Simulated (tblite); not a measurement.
# BCNOF2 (SMILES O=C=NB(F)F): GFN2-xTB

What is the vertical singlet–triplet gap of BCNOF2 at GFN2-xTB? 

The results are computed with tblite 0.8.0.

29 further runs of the same task are left out: 29 set aside as unsound or not needed.

## (1) The system as given

BCNOF2: 6 atoms, total charge 0, spin state singlet. As SMILES, `O=C=NB(F)F`. Geometry: relaxed at PBE0-D4/def2-TZVP.

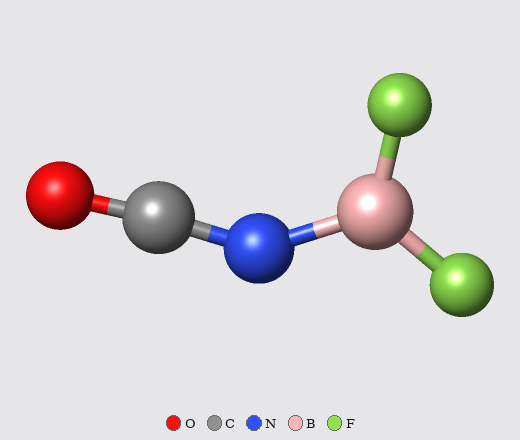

Viewed from a chosen angle; oxygen red, carbon grey, nitrogen blue, boron pink, fluorine green.

## (2) Energy and gradient at GFN2-xTB

Input file calc.py:

```python
import json
import numpy as np
from ase import Atoms
from ase.units import Bohr
from tblite.ase import TBLite
from ase.units import Debye

system = Atoms(["O", "C", "N", "B", "F", "F"], positions=Bohr * np.array([
    [2.027487, -3.836522, 2.313403],
    [1.139316, -2.341371, 0.989461],
    [0.229602, -0.910281, -0.525155],
    [-0.781780, 1.544095, -0.842440],
    [-1.593228, 2.267671, -3.074962],
    [-0.941651, 3.155654, 1.052200],
]))
start = system.get_positions()

system.calc = TBLite(method="GFN2-xTB", accuracy=0.1, spin_polarization=1.0, verbosity=0)
print(f"Potential energy: {system.get_potential_energy():.6f} eV")
print(f"Dipole: {np.linalg.norm(system.get_dipole_moment()) / Debye:.4f} D")
for a, q in zip(system, system.get_charges()):
    print(f"{a.symbol}{a.index + 1} {q:+.4f}")
print("Forces (eV/angstrom):")
for a, F in zip(system, system.get_forces()):
    print(f"{a.symbol:<2} {F[0]:11.6f} {F[1]:11.6f} {F[2]:11.6f}")
json.dump(dict(energy=system.get_potential_energy(), forces=system.get_forces().tolist(), dipole=system.get_dipole_moment().tolist(), charges=system.get_charges().tolist(),
               symbols=system.get_chemical_symbols(), start=start.tolist(), final=system.positions.tolist()), open("results.json", "w"))
```

Command:

```bash
python calc.py
```

What it wrote:

```text
Potential energy: -543.363392 eV
Dipole: 0.4177 D
O1 -0.2042
C2 +0.3480
N3 -0.2421
B4 +0.5784
F5 -0.2323
F6 -0.2477
Forces (eV/angstrom):
O    -0.452956    0.689986   -0.790707
C     0.286336   -0.446274    0.485385
N     0.049312    0.123982    0.398914
B     0.061899   -0.277349   -0.179515
F     0.080345   -0.001060    0.332692
F    -0.024937   -0.089285   -0.246769
```

Run time: 0.18 s. Hardware: 1 thread of Intel Xeon at 2.70GHz, shared host.

## (3) The triplet, same level

Input file geom.xyz:

```xyz
6

O      1.072900    -2.030200     1.224200
C      0.602900    -1.239000     0.523600
N      0.121500    -0.481700    -0.277900
B     -0.413700     0.817100    -0.445800
F     -0.843100     1.200000    -1.627200
F     -0.498300     1.669900     0.556800
```

Input file job.py:

```python
"""GFN2-xTB energy and gradient"""
import json
import numpy as np
from tblite.interface import Calculator
from tblite.interface import symbols_to_numbers

symbols = list(map(str, np.loadtxt("geom.xyz", skiprows=2, usecols=0, dtype=str, ndmin=1)))
numbers = np.array(symbols_to_numbers(symbols))
positions = np.loadtxt("geom.xyz", skiprows=2, usecols=(1, 2, 3), ndmin=2) / 0.5291772

calc = Calculator("GFN2-xTB", numbers, positions, charge=0, uhf=2)
calc.set("accuracy", 0.1)
calc.add("spin-polarization", 1.0)
res = calc.singlepoint()

print(f"total energy: {res.get('energy') * 2625.4996:.8f} kJ/mol")
eps = np.atleast_2d(res.get("orbital-energies")) * 27.211386
occ = np.atleast_2d(res.get("orbital-occupations"))
filled = occ.sum(axis=0) if eps.shape[0] == 1 else occ[0]
homo = np.nonzero(filled > 0.5)[0].max()
print(f"HOMO {eps[0, homo]:.4f} eV")
if homo + 1 < eps.shape[1]:
    print(f"LUMO {eps[0, homo + 1]:.4f} eV, gap {eps[0, homo + 1] - eps[0, homo]:.4f} eV")
mu = res.get("dipole") * 2.541746
print(f"dipole: {np.linalg.norm(mu):.4f} D, components " + " ".join(f"{c:.4f}" for c in mu))
q = res.get("charges")
g = res.get("gradient")
print("atom     charge      dE/dx        dE/dy        dE/dz   (Eh/bohr)")
for i, s in enumerate(symbols):
    print(f"{s:<2}{i + 1:<3} {q[i]:9.4f} {g[i, 0]:12.7f} {g[i, 1]:12.7f} {g[i, 2]:12.7f}")
print(f"gradient norm {np.linalg.norm(g):.6f} Eh/bohr")
out = {k: np.asarray(res.get(k)).tolist() for k in ("energy", "gradient", "charges", "dipole", "orbital-energies", "orbital-occupations")}
out.update(symbols=symbols, positions=(positions * 0.529177210903).tolist())
json.dump(out, open("results.json", "w"))
```

Command:

```bash
python job.py
```

What it wrote:

```text
------------------------------------------------------------
  cycle        total energy    energy error   density error
------------------------------------------------------------
      1     -19.50038774505  -1.9673514E+01   2.6618698E-01
      2     -19.71757070341  -2.1718296E-01   1.5186984E-01
      3     -19.72527403753  -7.7033341E-03   8.6967863E-02
      4     -19.72736851698  -2.0944795E-03   5.7734447E-02
      5     -19.74825388210  -2.0885365E-02   2.7090055E-02
      6     -19.75085004225  -2.5961602E-03   2.0727871E-02
      7     -19.75089253779  -4.2495535E-05   1.5688918E-02
      8     -19.75091267608  -2.0138294E-05   1.0698192E-02
      9     -19.75154842765  -6.3575157E-04   2.3700552E-03
     10     -19.75156337184  -1.4944185E-05   9.3785971E-04
     11     -19.75156433157  -9.5973074E-07   5.2998416E-04
     12     -19.75156457775  -2.4617959E-07   2.7710211E-04
     13     -19.75156495382  -3.7606984E-07   4.7036451E-05
     14     -19.75156494437   9.4472163E-09   5.2699685E-05
     15     -19.75156495985  -1.5484552E-08   1.1064929E-05
     16     -19.75156496007  -2.1309177E-10   6.1175992E-06
     17     -19.75156496016  -9.1056052E-11   2.7255215E-06
     18     -19.75156496017  -1.7944757E-11   8.4007872E-07
------------------------------------------------------------

 total:                                   0.007 sec
total energy: -51857.72590231 kJ/mol
HOMO -7.4983 eV
LUMO -6.8137 eV, gap 0.6846 eV
dipole: 1.1538 D, components 0.4562 -1.0231 0.2763
atom     charge      dE/dx        dE/dy        dE/dz   (Eh/bohr)
O 1     -0.1650   -0.0357532    0.0604743   -0.0528678
C 2      0.2576   -0.0021817    0.0025049   -0.0050637
N 3     -0.0993    0.0391628   -0.0723948    0.0481129
B 4      0.4725   -0.0094854    0.0317935    0.0109978
F 5     -0.2413    0.0088296   -0.0078862    0.0242491
F 6     -0.2245   -0.0005722   -0.0144916   -0.0254283
gradient norm 0.140227 Eh/bohr
```

It took 0.21 s on 1 thread of Intel Xeon at 2.70GHz, shared host.

## (4) Results

Level: GFN2-xTB.

```
                                        quantity         value
                           singlet: total energy  -19.96824 Eh
                          singlet: dipole moment        0.42 D
               singlet: largest force on an atom    1.143 eV/Å
                           triplet: total energy  -19.75156 Eh
                          triplet: dipole moment        1.15 D
  triplet: HOMO energy (as the program lists it)      -7.50 eV
  triplet: LUMO energy (as the program lists it)      -6.81 eV
               triplet: largest force on an atom    4.903 eV/Å
vertical energy of the triplet above the singlet      5.896 eV
```

**Reading.** At this shape the triplet lies 5.90 eV (136 kcal/mol) above the singlet. The largest force (singlet) is 1.14 eV/Å: the shape isn't a stationary point for this species at this level. Mulliken charges (triplet) run from -0.24 on F5 to +0.47 on B4.
